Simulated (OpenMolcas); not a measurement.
# A workflow on BH3TeO2 (SMILES OB(O)[TeH])

Aim: a series of 14 runs (UHF/def2-SVP, CASSCF(4,5)/def2-SVP, CASPT2(4,5)/def2-SVP, MC-PDFT[tLSDA](4,5)/def2-SVP, MC-PDFT[tPBE](4,5)/def2-SVP, RASSCF(4,7)/def2-SVP, CASPT2[IPEA 0](4,5)/def2-SVP, PC-NEVPT2(4,5)/def2-SVP) of BH3O2Te. 

Program for the calculation: OpenMolcas 26.06.

1 further run of the same task is left out (it didn't finish).

### 1 The molecule

The species is BH3TeO2 (7 atoms), meant as a singlet with charge 0. As SMILES, `OB(O)[TeH]`. Geometry: relaxed at PBE0-D4/def2-TZVP. This is one conformer, not always the lowest.

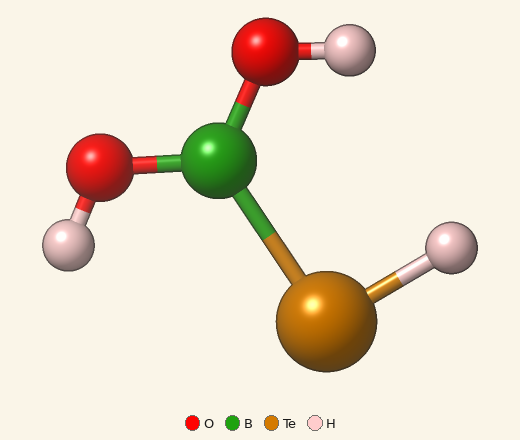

The structure, seen from a chosen angle (oxygen red, boron green, tellurium orange, hydrogen pink).

### 2 A single-point energy at UHF/def2-SVP (RICD fitting, core potential, scramble 0.25) (run 1)

Contents of mol.xyz:

```xyz
7

O      0.130100     1.424800    -0.102400
B      0.244700     0.152700     0.342400
O      0.934700    -0.032800     1.493000
Te    -0.633400    -1.568500    -0.722400
H     -0.363300     1.518600    -0.917600
H      1.006600    -0.938900     1.793200
H     -1.258100    -0.624000    -1.931800
```

Contents of step1.input:

```
* BH3O2Te Hartree-Fock
&GATEWAY
Coord=mol.xyz
Basis=def2-SVP
Group=NoSym
RICD
&SEWARD
&SCF
UHF
Scramble=0.25
PrOrbitals=0
```

The run is started by

```console
$ export MOLCAS_MEM=1860
$ pymolcas step1.input > step1.log
```

Standard output (excerpt; [...] marks lines left out):

```text
--- Start Module: gateway ---
[...]
--- Stop Module: gateway /rc=_RC_ALL_IS_WELL_ ---
--- Start Module: seward ---
[...]
      Basis functions           83
--- Stop Module: seward /rc=_RC_ALL_IS_WELL_ ---
--- Start Module: scf ---
[...]
       Convergence after  19 Iterations
[...]
::    Total SCF energy                               -443.1298949668
[...]
      Total spin, S                                     0.0000000001
[...]
      Total electronic charge=   48.000000
      Total            charge=   -0.000000
[...]
      Dipole Moment (debye):
      Origin of the operator (angstrom)=   -0.3591   -1.0223   -0.3916
                   X= -6.4500E-01               Y= -9.7561E-01               Z= -8.4318E-01           Total=  1.4418E+00
      Quadrupole Moment (debye*angstrom):
[...]
--- Stop Module: scf /rc=_RC_ALL_IS_WELL_ ---
[...]
```

Wall time 6 s (1 thread of Arm Neoverse V1, shared host); peak memory 0.08 GiB.

### 3 The excited states at CASSCF(4,5)/def2-SVP (RICD fitting, core potential, 2 states averaged) (run 2)

mol.xyz is that of step 2.

Contents of step2.input:

```
* BH3O2Te CASSCF
&GATEWAY
Coord=mol.xyz
Basis=def2-SVP
Group=NoSym
RICD
&SEWARD
&RASSCF
FileOrb=$CurrDir/step1.UnaOrb
Spin=1
Nactel=4 0 0
Inactive=22
Ras2=5
CIRoot=2 2 1
OrbListing=NoCore
OrbAppear=Compact
```

The run is started by

```console
$ export MOLCAS_MEM=1860
$ pymolcas step2.input > step2.log
```

Standard output (excerpt; [...] marks lines left out):

```text
--- Start Module: gateway ---
[...]
--- Stop Module: gateway /rc=_RC_ALL_IS_WELL_ ---
--- Start Module: seward ---
[...]
      Basis functions           83
--- Stop Module: seward /rc=_RC_ALL_IS_WELL_ ---
--- Start Module: rasscf ---
[...]
      Number of active orbitals                  5
[...]
      Spin quantum number                      0.0
[...]
      Active orbitals                            5
[...]
      Number of CSFs                            50
[...]
      Number of root(s) required                 2
[...]
      Convergence after 19 iterations
[...]
      printout of CI-coefficients larger than  0.05 for root  1
      energy=    -443.154614
      conf/sym  11111     Coeff  Weight
             1  22000  -0.98709 0.97434
            21  02ud0  -0.06003 0.00360
            22  02020   0.08265 0.00683
            28  uu0dd  -0.06946 0.00483
[...]
      Natural orbitals and occupation numbers for root  1
      sym 1:   1.964132   1.984341   0.003501   0.031181   0.016845
      Natural orbitals and occupation numbers for root  2
      sym 1:   1.971230   0.997321   0.999887   0.023253   0.008310
      ************************************************************************************************************************
      *                                                    Final results                                                     *
[...]
::    RASSCF root number  1 Total energy:   -443.15461406
::    RASSCF root number  2 Total energy:   -442.97398323
[...]
      Total electronic charge=   48.000000
      Total            charge=   -0.000000
[...]
      Dipole Moment (debye):
      Origin of the operator (angstrom)=   -0.3591   -1.0223   -0.3916
                   X= -3.3715E-01               Y= -1.4124E+00               Z= -2.5170E-01           Total=  1.4737E+00
      Quadrupole Moment (debye*angstrom):
[...]
--- Stop Module: rasscf /rc=_RC_ALL_IS_WELL_ ---
[...]
```

Wall time 7.2 s (1 thread of Arm Neoverse V1, shared host); peak memory 0.082 GiB.

Runs 3 to 13 aren't shown in full; the table further down has their settings and results.

### 4 The vertical excitations at CASPT2[IPEA 0](4,5)/def2-SVP (RICD fitting, core potential, ipea shift 0 Eh, pt2 variant SS, real shift 0.3 Eh, 2 states averaged) (run 14)

mol.xyz is that of step 3.

Contents of step14.input:

```
&GATEWAY
 COORD=mol.xyz
 BASIS=def2-SVP
 GROUP=NoSym
 RICD

&SEWARD

&RASSCF
 FILEORB=$CurrDir/step2.RasOrb
 SPIN=1
 NACTEL=4 0 0
 INACTIVE=22
 RAS2=5
 CIROOT=2 2 1
 ORBLISTING=NoCore
 ORBAPPEAR=Compact

&CASPT2
 MULTISTATE=all
 NOMULTISTATE
 IPEA=0
 SHIFT=0.3
 PROPERTIES
```

The run is started by

```console
$ export MOLCAS_MEM=1860
$ pymolcas step14.input > step14.log
```

Standard output (excerpt; [...] marks lines left out):

```text
--- Start Module: gateway ---
[...]
--- Stop Module: gateway /rc=_RC_ALL_IS_WELL_ ---
[...]
      Basis functions           83
[...]
--- Start Module: rasscf ---
[...]
      Number of active orbitals                  5
[...]
      Spin quantum number                      0.0
[...]
      Active orbitals                            5
[...]
      Number of CSFs                            50
[...]
      Number of root(s) required                 2
[...]
      Convergence after  4 iterations
[...]
      printout of CI-coefficients larger than  0.05 for root  1
      energy=    -443.154614
      conf/sym  11111     Coeff  Weight
             1  22000  -0.98709 0.97434
            21  02ud0  -0.06003 0.00360
            22  02020   0.08264 0.00683
            28  uu0dd  -0.06947 0.00483
[...]
      Natural orbitals and occupation numbers for root  1
      sym 1:   1.964132   1.984341   0.003502   0.031181   0.016845
      Natural orbitals and occupation numbers for root  2
      sym 1:   1.971230   0.997321   0.999887   0.023252   0.008310
      ************************************************************************************************************************
      *                                                    Final results                                                     *
[...]
::    RASSCF root number  1 Total energy:   -443.15461423
::    RASSCF root number  2 Total energy:   -442.97398305
[...]
--- Stop Module: rasscf /rc=_RC_ALL_IS_WELL_ ---
[...]
--- Start Module: caspt2 ---
[...]
      Total energy:            -443.5487747233
[...]
      Reference weight:           0.87091
[...]
      Total electronic charge=   48.000000
      Total            charge=   -0.000000
[...]
      Dipole Moment (debye):
      Origin of the operator (angstrom)=   -0.3591   -1.0223   -0.3916
                   X= -3.6805E-01               Y= -1.3243E+00               Z= -3.2029E-01           Total=  1.4114E+00
      Quadrupole Moment (debye*angstrom):
[...]
::    CASPT2 Root  1     Total energy:   -443.71753131
::    CASPT2 Root  2     Total energy:   -443.54877472
[...]
--- Stop Module: caspt2 /rc=_RC_ALL_IS_WELL_ ---
[...]
```

It took 7.8 s on 1 thread of Arm Neoverse V1, shared host; peak memory 0.083 GiB.

### 5 Overview of the runs

```
run                                                                                                                               level      starting guess      task       partner  energy (Eh)  dipole moment (D) of the reference  wall time
  1                                                                          UHF/def2-SVP (RICD fitting, core potential, scramble 0.25)                   –    energy          base  -443.129895                                1.44        6 s
  2                                                              CASSCF(4,5)/def2-SVP (RICD fitting, core potential, 2 states averaged)  orbitals of step 1   excited          base  -443.154614                                1.74      7.2 s
  3                         CASPT2(4,5)/def2-SVP (RICD fitting, core potential, ipea shift 0.25 Eh, pt2 variant XMS, 2 states averaged)  orbitals of step 2   excited          base  -443.724445                                1.74      7.2 s
  4                                                      CASSCF(4,5)/def2-SVP (RICD fitting, core potential, root 2, 2 states averaged)  orbitals of step 2  gradient          base  -442.973983                                   –      7.8 s
  5                                   MC-PDFT[tLSDA](4,5)/def2-SVP (RICD fitting, core potential, hybrid share 0.25, 2 states averaged)  orbitals of step 2   excited          base  -443.982661                                   –      5.1 s
  6                                                       MC-PDFT[tPBE](4,5)/def2-SVP (RICD fitting, core potential, 2 states averaged)  orbitals of step 2   excited          base  -444.852325                                1.74      9.9 s
  7   CASPT2(4,5)/def2-SVP (RICD fitting, core potential, casscf thresholds set, ipea shift 0.25 Eh, pt2 variant MS, real shift 0.3 Eh)  orbitals of step 2   excited          base  -443.716709                                1.74      7.5 s
  8                                                              RASSCF(4,7)/def2-SVP (RICD fitting, core potential, 2 states averaged)  orbitals of step 2   excited          base  -443.163109                                1.42       34 s
  9                                                              CASSCF(4,5)/def2-SVP (RICD fitting, core potential, 2 states averaged)  orbitals of step 2   excited          base  -443.154614                                1.74      4.2 s
 10                          CASPT2(4,5)/def2-SVP (RICD fitting, core potential, ipea shift 0.25 Eh, pt2 variant SS, real shift 0.3 Eh)  orbitals of step 2    energy  B2–O3 1.69 Å  -443.666720                                3.26      7.2 s
 11   CASPT2[IPEA 0](4,5)/def2-SVP (RICD fitting, core potential, ipea shift 0 Eh, pt2 variant SS, 2 states averaged, sigma2 shift 0.3)  orbitals of step 2   excited       triplet  -443.572375                                1.24       11 s
 12                                 PC-NEVPT2(4,5)/def2-SVP (RICD fitting, core potential, pt2 variant QD-PC-NEVPT2, 2 states averaged)  orbitals of step 2   excited          base  -443.718790                                1.74      4.8 s
 13       CASPT2(4,5)/def2-SVP (RICD fitting, core potential, ipea shift 0.25 Eh, pt2 variant XDW, 2 states averaged, sigma1 shift 0.2)  orbitals of step 2   excited          base  -443.721344                                1.74      7.8 s
 14  CASPT2[IPEA 0](4,5)/def2-SVP (RICD fitting, core potential, ipea shift 0 Eh, pt2 variant SS, real shift 0.3 Eh, 2 states averaged)  orbitals of step 2   excited          base  -443.717531                                1.74      7.8 s
```

### 6 Outcome

```
                                                                               quantity          value
                  run 14, CASPT2[IPEA 0](4,5)/def2-SVP: energy of the lowest of 2 roots  -443.71753 Eh
                   run 14, CASPT2[IPEA 0](4,5)/def2-SVP: dipole moment (CASSCF density)         1.74 D
run 14, CASPT2[IPEA 0](4,5)/def2-SVP: lowest excitation energy within this active space        4.59 eV
```

All runs together took 2.1 min, the longest 34 s.
